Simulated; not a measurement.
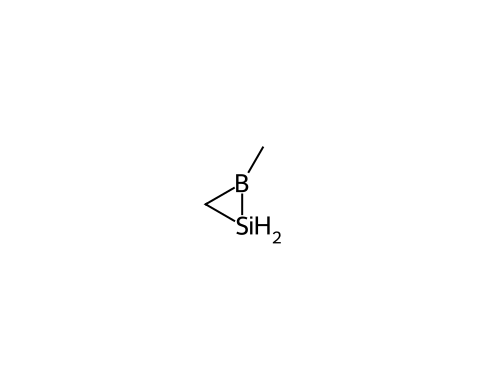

2D structure.

Question: Transcribe the drawing into SMILES.

Answer: CB1C[SiH2]1

Question: Give the formula, hydrogens included.

Answer: C2H7BSi.

Question: An optimisation with PBE0-D4/def2-TZVP gave a structure of which point group?

Answer: C1.

More results for the same structure follow; atom numbers are the same in all pictures, views and colours differ. The geometry was computed by an optimisation with PBE0-D4/def2-TZVP.

Shape

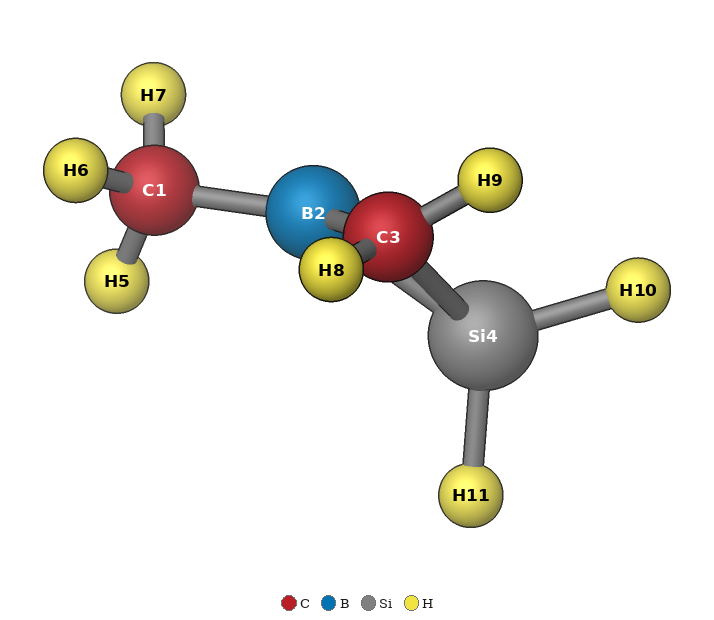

List the bonds and their lengths.

```json
{"bond": "C1–B2", "length (Å)": "1.549", "order": "single"}
{"bond": "C1–H5", "length (Å)": "1.094", "order": "single"}
{"bond": "C1–H6", "length (Å)": "1.093", "order": "single"}
{"bond": "C1–H7", "length (Å)": "1.098", "order": "single"}
{"bond": "B2–C3", "length (Å)": "1.504", "order": "single"}
{"bond": "B2–Si4", "length (Å)": "1.932", "order": "single"}
{"bond": "C3–Si4", "length (Å)": "1.980", "order": "single"}
{"bond": "C3–H8", "length (Å)": "1.089", "order": "single"}
{"bond": "C3–H9", "length (Å)": "1.093", "order": "single"}
{"bond": "Si4–H10", "length (Å)": "1.481", "order": "single"}
{"bond": "Si4–H11", "length (Å)": "1.488", "order": "single"}
```

Electronic properties

Properties computed with RKS r2SCAN0-D4/def2-TZVPP.

Predict the main results.

- HOMO energy (Kohn–Sham orbital): −6.65 eV
- LUMO energy (Kohn–Sham orbital): −1.08 eV
- HOMO–LUMO gap: 5.56 eV
- dispersion correction: −5.5 kJ/mol

Charges

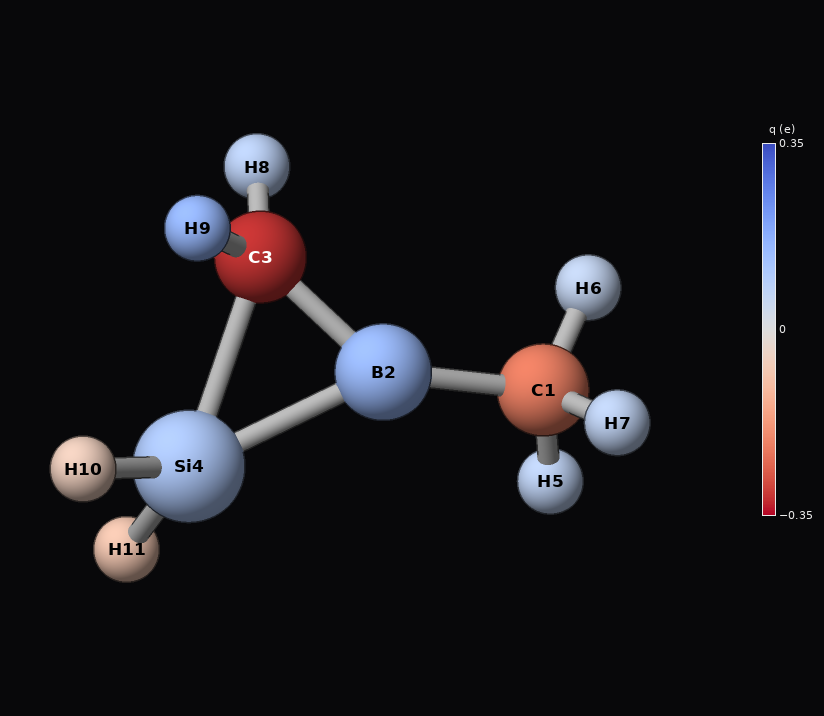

Atoms are coloured by their Mulliken charges. Method: RKS r2SCAN-D4/def2-TZVPP.

Question: Which atom carries the highest charge (most positive or least negative)?

Answer: H9 (0.15 e).

Question: And the lowest?

Answer: C3 (−0.31 e).

List the Mulliken charges.

| atom | value (e) |
| --- | --- |
| C1 | −0.21 |
| B2 | 0.14 |
| C3 | −0.31 |
| Si4 | 0.10 |
| H5 | 0.07 |
| H6 | 0.06 |
| H7 | 0.07 |
| H8 | 0.08 |
| H9 | 0.15 |
| H10 | −0.06 |
| H11 | −0.08 |

Vibrations

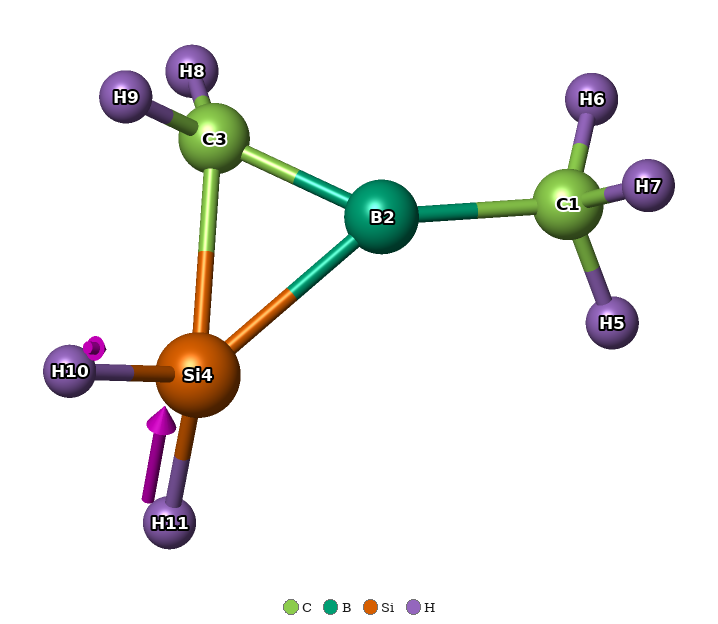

The arrows show one normal mode. Harmonic vibrations computed with RKS PBE0-D4/def2-TZVP at a stationary point of the same level.

Question: Describe the motion.

Answer: Mostly Si–H stretching.

Question: At what wavenumber does it lie?

Answer: 2211 cm⁻¹; it is mode 21 of 27 counted from the lowest.

Dipole moment

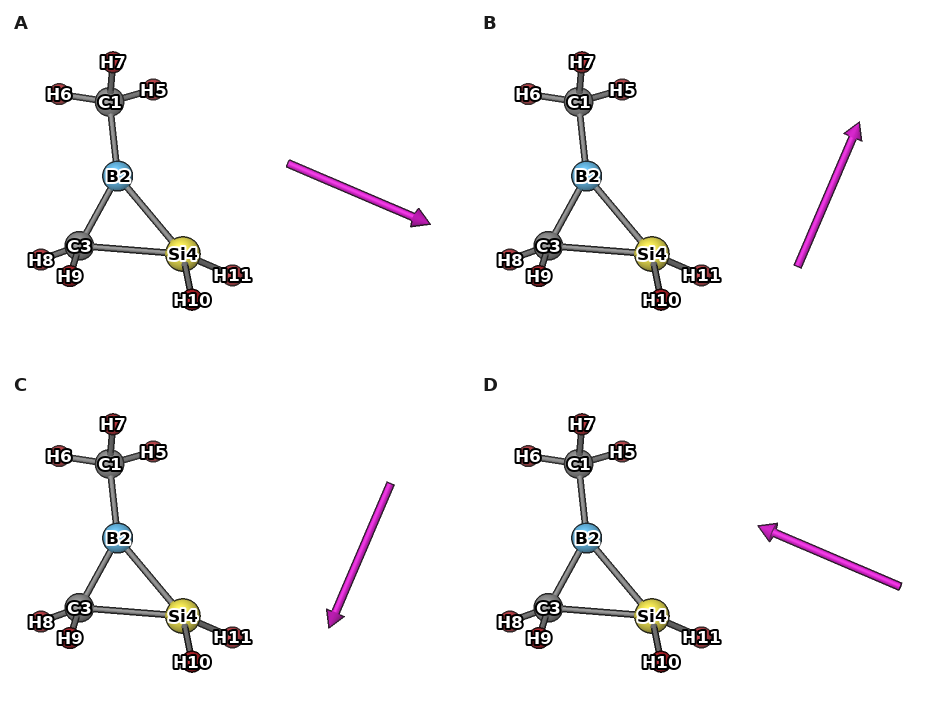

The same molecule four times, each with an arrow. Method: RKS r2SCAN-D4/def2-TZVPP.

Question: Which arrow points along the dipole moment, from the negative to the positive end?

Answer: D. The dipole moment is 0.50 D; it points from the side of H10, H11 to the side of H6 (the outermost atoms at the two ends).

Mulliken values depend strongly on the basis set and can even reverse the polarity of a bond.

Wall times with 11 atoms in the input: r2SCAN0-D4/def2-TZVPP single point, 6 s; r2SCAN-D4/def2-TZVPP single point, 6.5 s; PBE0-D4/def2-TZVP relaxation, 58 s; PBE0-D4/def2-TZVP vibrational analysis, 2.9 min. They ran on 2 threads of Arm Neoverse V2. Launch command: `dft run in.yaml --threads 2 --pin off --events-out ev --progress --plain --max-ram 4352MiB`. Each time covers all that its run computed. The hosts were shared, so the times are rough. The program was a development build.
